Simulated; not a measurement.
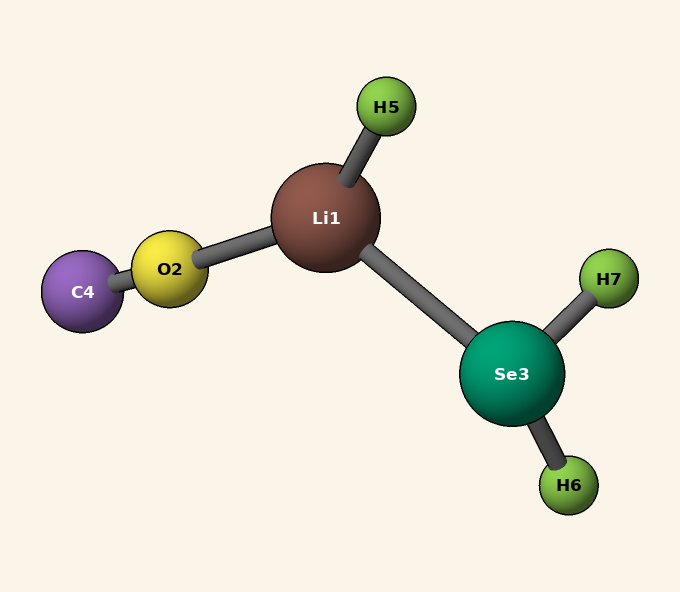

The questions are on Mulliken charges. Computed geometry: PBE0-D4/def2-TZVP optimisation. No frequency run is at hand to confirm it as a minimum. Method: RKS PBE0-D4/def2-TZVP.

**Which atom carries the highest charge (most positive or least negative)?**

Li1 (0.33 e).

**And the lowest?**

H5 (−0.35 e).

List the Mulliken charges.

```csv
atom,value (e)
Li1,0.33
O2,−0.07
Se3,−0.31
C4,0.08
H5,−0.35
H6,0.12
H7,0.19
```

Mulliken values depend strongly on the basis set and can even reverse the polarity of a bond.

Timing: the PBE0-D4/def2-TZVP run behind this (7 atoms in its input) took 49 s of wall time on 2 threads of Arm Neoverse V2. The host was shared, so the time is rough. The program was a development build.
